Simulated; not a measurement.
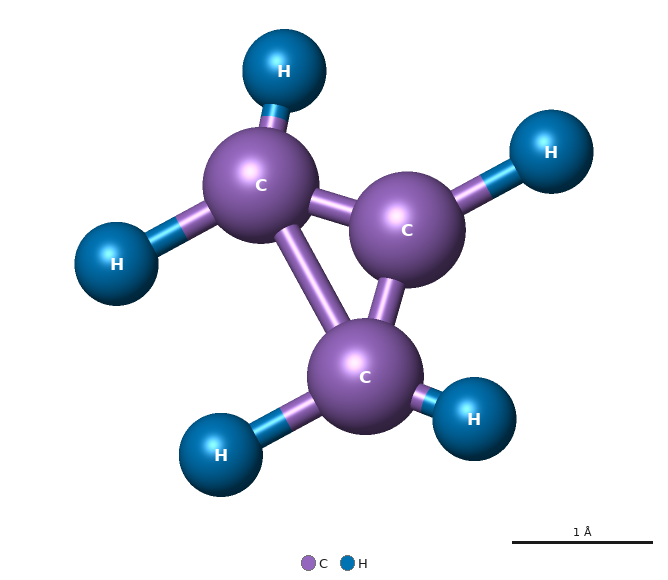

The picture shows the input geometry.

The calculation was set up as follows.

```yaml
crystal:
  periodic: [false, false, false]
  atoms:
    - {symbol: C, position_ang: [-0.561592, -0.154590, 0.068173]}
    - {symbol: C, position_ang: [-0.037362, 0.842663, 0.067757]}
    - {symbol: C, position_ang: [0.379176, -0.748565, -0.109272]}
    - {symbol: H, position_ang: [-1.683158, -0.463331, 0.204358]}
    - {symbol: H, position_ang: [1.087485, 1.151553, -0.068876]}
    - {symbol: H, position_ang: [-0.723158, 1.353398, 0.202971]}
    - {symbol: H, position_ang: [0.034950, -1.542844, -0.119336]}
    - {symbol: H, position_ang: [1.503659, -0.438284, -0.245774]}
basis:
  gaussian: {orbitals: def2-SVP}
total_charge: 1
hamiltonian: {xc: pbe, dispersion: d4}
relax: {f_tol: 0.03, max_steps: 250}
```

Command:

```sh
dft run in.yaml --threads 2 --pin off --events-out ev --progress --plain --max-ram 4352MiB
```

Output (its end):

```
mean field -3175.83363654 eV, -116.7097334856 hartree, gradient 2.3e-5 eV, S^2 0.000000; 1 other end points of the search recorded, 0 dependent functions left out
the calculation of the forces begins
reference -3175.83366359 eV, -116.7097344796 hartree; 11, 11 occupied and 56, 56 virtual orbitals, 764 factors
Total energy: -3175.91303134 eV, -116.7126511904 hartree
Atom 0 at    -0.514103    -0.141281     0.060259 Å, force     0.007900     0.002201    -0.001152 eV/Å
Atom 1 at    -0.141407     1.200019     0.109806 Å, force    -0.003497    -0.004088     0.000367 eV/Å
Atom 2 at     0.463637    -1.111452    -0.147671 Å, force    -0.004963     0.001595     0.001143 eV/Å
Atom 3 at    -1.570974    -0.431747     0.184299 Å, force    -0.004265    -0.001163     0.000632 eV/Å
Atom 4 at     0.914060     1.506829    -0.012869 Å, force     0.001094     0.004322     0.000154 eV/Å
Atom 5 at    -0.887091     1.999698     0.273119 Å, force     0.000882    -0.001943    -0.000413 eV/Å
Atom 6 at     0.208601    -2.186205    -0.193140 Å, force    -0.000204     0.002220    -0.000001 eV/Å
Atom 7 at     1.527278    -0.835861    -0.273803 Å, force     0.003054    -0.003143    -0.000730 eV/Å
Dipole moment:     0.108912     0.029929    -0.012750 e Å
```

Run time: the run behind this (8 atoms in its input) needed 26 s of wall time on 2 threads of AMD EPYC. The host was shared, and the program was a development build.
